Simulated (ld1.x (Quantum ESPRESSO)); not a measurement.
Pseudopotential generation for Sb

- system: antimony (Sb, Z = 51), core [Kr], reference valence 4d10 5s2 5p3, valence charge 15.
- method: RRKJ potential, PBEsol, fully relativistic, made with ld1.x (Quantum ESPRESSO) 7.5

### The input
```
 &input
   title='Sb', zed=51., rel=2, dft='PBESOL', iswitch=3,
   config='[Kr] 4d10 5s2 5p3', rel_dist='average',
   nld=5, rlderiv=2.25, eminld=-4.0, emaxld=5.0, deld=0.02
 /
 &inputp
   pseudotype=2, tm=.false., rho0=0.01, lloc=0,
   nlcc=.false.,
   file_pseudopw='Sb.UPF', file_wfcaegen='ae.wfc', file_wfcncgen='nc.wfc', file_beta='beta', file_chi='chi'
 /
3
5P  2  1   3.00   0.00  2.05  2.05  0.0
4D  3  2  10.00   0.00  1.10  1.10  0.0
5S  1  0   2.00   0.00  1.70  1.70  0.0
 &test
   configts(1)='4d10 5s2 5p3'
 /
```

Run as:
```bash
ld1.x < Sb.in > Sb.out
```

### The program's output
```
     Program LD1 v.7.5
     --------------------------- All-electron run ----------------------------

     Sb
     dirac relativistic calculation

     atomic number is 51.00
     dft =PBESOL   lsd =0 sic =0 latt =0  beta=0.20 tr2=1.0E-14
     Exchange-correlation= PBESOL
                           (   1   4  10   8   0   0   0)
     mesh =1243 r(mesh) =  98.80758 a.u. xmin = -7.00 dx = 0.01250
     1 Ry =  13.60569312 eV, c = 137.03599908

     n l j   nl                  e(Ry)          e(Ha)          e(eV)
     Spin orbit split results
     1 0 0.5 1S 1( 2.00)     -2224.7638     -1112.3819    -30269.4538
     2 0 0.5 2S 1( 2.00)      -338.4562      -169.2281     -4604.9312
     2 1 0.5 2P 1( 2.00)      -316.6786      -158.3393     -4308.6313
     2 1 1.5 2P 1( 4.00)      -298.1850      -149.0925     -4057.0133
     3 0 0.5 3S 1( 2.00)       -66.3393       -33.1697      -902.5924
     3 1 0.5 3P 1( 2.00)       -57.4375       -28.7188      -781.4770
     3 1 1.5 3P 1( 4.00)       -54.0254       -27.0127      -735.0528
     4 0 0.5 4S 1( 2.00)       -10.9138        -5.4569      -148.4903
     4 1 0.5 4P 1( 2.00)        -7.9026        -3.9513      -107.5203
     4 1 1.5 4P 1( 4.00)        -7.2693        -3.6346       -98.9035
     3 2 1.5 3D 1( 4.00)       -38.2944       -19.1472      -521.0217
     3 2 2.5 3D 1( 6.00)       -37.5850       -18.7925      -511.3698
     4 2 1.5 4D 1( 4.00)        -2.5111        -1.2555       -34.1647
     4 2 2.5 4D 1( 6.00)        -2.4195        -1.2098       -32.9190
     5 0 0.5 5S 1( 2.00)        -0.9455        -0.4727       -12.8638
     5 1 0.5 5P 1( 1.00)        -0.3873        -0.1937        -5.2698
     5 1 1.5 5P 1( 2.00)        -0.3420        -0.1710        -4.6525
     Averaged results
     1 0     1S 1( 2.00)     -2224.7638     -1112.3819    -30269.4538
     2 0     2S 1( 2.00)      -338.4562      -169.2281     -4604.9312
     2 1     2P 1( 6.00)      -304.3495      -152.1748     -4140.8860
     3 0     3S 1( 2.00)       -66.3393       -33.1697      -902.5924
     3 1     3P 1( 6.00)       -55.1628       -27.5814      -750.5276
     4 0     4S 1( 2.00)       -10.9138        -5.4569      -148.4903
     4 1     4P 1( 6.00)        -7.4804        -3.7402      -101.7758
     3 2     3D 1(10.00)       -37.8687       -18.9344      -515.2306
     4 2     4D 1(10.00)        -2.4561        -1.2281       -33.4173
     5 0     5S 1( 2.00)        -0.9455        -0.4727       -12.8638
     5 1     5P 1( 3.00)        -0.3571        -0.1785        -4.8583

     final scf error:  6.7E-15 reached in  25 iterations

     Etot =  -12961.348633 Ry,   -6480.674316 Ha, -176348.131956 eV

     Ekin =   13676.673656 Ry,    6838.336828 Ha,  186080.624708 eV
     Encl =  -31480.391339 Ry,  -15740.195669 Ha, -428312.543950 eV
     Eh   =    5177.850357 Ry,    2588.925178 Ha,   70448.242992 eV
     Exc  =    -335.481307 Ry,    -167.740653 Ha,   -4564.455706 eV

     normalization and overlap integrals

     s(1S/1S) =  1.000000  <r> =   0.0284  <r2> =    0.0011  r(max) =   0.0184
     s(2S/2S) =  1.000000  <r> =   0.1223  <r2> =    0.0177  r(max) =   0.1034
     s(2P/2P) =  1.000000  <r> =   0.1033  <r2> =    0.0131  r(max) =   0.0805
     s(2P/2P) =  1.000000  <r> =   0.1088  <r2> =    0.0144  r(max) =   0.0846
     s(3S/3S) =  1.000000  <r> =   0.3305  <r2> =    0.1250  r(max) =   0.2991
     s(3P/3P) =  1.000000  <r> =   0.3210  <r2> =    0.1198  r(max) =   0.2881
     s(3P/3P) =  1.000000  <r> =   0.3323  <r2> =    0.1282  r(max) =   0.2954
     s(4S/4S) =  1.000000  <r> =   0.7909  <r2> =    0.7078  r(max) =   0.7266
     s(4P/4P) =  1.000000  <r> =   0.8325  <r2> =    0.7917  r(max) =   0.7450
     s(4P/4P) =  1.000000  <r> =   0.8619  <r2> =    0.8486  r(max) =   0.7735
     s(3D/3D) =  1.000000  <r> =   0.3034  <r2> =    0.1093  r(max) =   0.2419
     s(3D/3D) =  1.000000  <r> =   0.3070  <r2> =    0.1117  r(max) =   0.2449
     s(4D/4D) =  1.000000  <r> =   1.0234  <r2> =    1.2384  r(max) =   0.8442
     s(4D/4D) =  1.000000  <r> =   1.0368  <r2> =    1.2716  r(max) =   0.8549
     s(5S/5S) =  1.000000  <r> =   2.2244  <r2> =    5.6372  r(max) =   1.9025
     s(5P/5P) =  1.000000  <r> =   2.8127  <r2> =    9.2049  r(max) =   2.2664
     s(5P/5P) =  1.000000  <r> =   2.9528  <r2> =   10.1583  r(max) =   2.3826

     ------------------------ End of All-electron run ------------------------

     --------------------- Generating NC pseudopotential ---------------------

      Generating local pot.: lloc=0, matching radius rcloc =   1.7000

     Fully relativistic calculation: |psi|^2

     Wfc 5P LC norm =  0.99994746 SC norm =  0.00005226 missing  0.00000028

     Wfc 5P LC norm =  0.99995247 SC norm =  0.00004100 missing  0.00000653

     Wfc 4D LC norm =  0.99963683 SC norm =  0.00036312 missing  0.00000005

     Wfc 4D LC norm =  0.99964485 SC norm =  0.00035465 missing  0.00000050

      Wfc   5P  rcut= 2.051  Estimated cut-off energy=       40.90 Ry
     l=   1 Node at 0.28813515
      This function has    1 nodes for 0 < r <    2.051

 %%%%%%%%%%%%%%%%%%%%%%%%%%%%%%%%%%%%%%%%%%%%%%%%%%%%%%%%%%%%%%%%%%%%%%%%%%%%%%
     Error in routine compute_phi (1):
     phi has nodes before r_c
 %%%%%%%%%%%%%%%%%%%%%%%%%%%%%%%%%%%%%%%%%%%%%%%%%%%%%%%%%%%%%%%%%%%%%%%%%%%%%%

     stopping ...
```

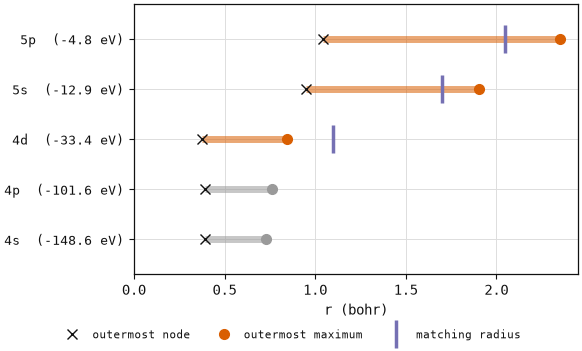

**Figure 1.** Outer shells of the all-electron reference atom: each bar runs from the outermost node (or the nucleus) to the outermost maximum of u(r); the tick is the radius chosen for the pseudo-wave. Shells without a tick have no pseudo-wave of their own. Levels, nodes and maxima are from ld1.x, scalar-relativistic.

- Radii against the shells: 4d: 1.10 bohr, outside the maximum; 5s: 1.70 bohr, between node and maximum; 5p: 2.05 bohr, between node and maximum.

### Outcome

```tsv
quantity	value
outcome	ended with an error
hardware	1 CPU thread, shared host
wall time	0.61 s
```

### Diagnosis

The generator stopped with the message “compute_phi: phi has nodes before r_c”. In words: the RRKJ expansion in Bessel functions gave a pseudo-wave with a node inside its radius.
